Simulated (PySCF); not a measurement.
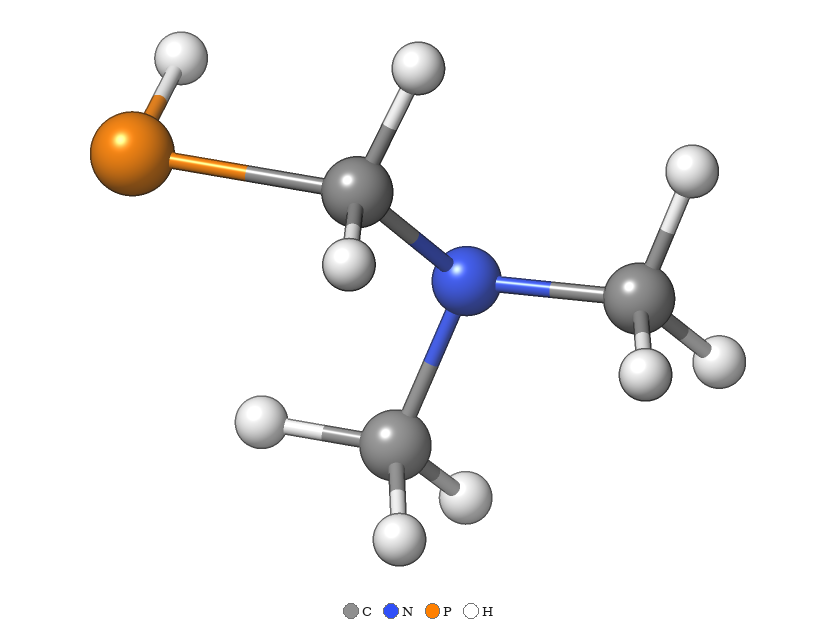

The species has charge −1 and is a spin singlet. The computed structure is the end point of a GFN2-xTB optimisation. No frequency run is at hand to confirm it as a minimum. Properties computed with ωB97X-D/def2-SVPD, gas phase (PySCF 2.14.0).

### What is the HOMO energy (Kohn–Sham orbital)?

−0.74 eV.

### What is the mean static polarisability?

94.2 bohr³.

The geometry is semi-empirical. Around P such bond lengths and angles can be off by a tenth of an ångström or more and by several degrees, and values that hang on the shape move with them.

Run time: the TDDFT wB97X-D/def2-SVPD run behind this (14 atoms in its input) needed 52 s (wall time) on one thread (processor not recorded).
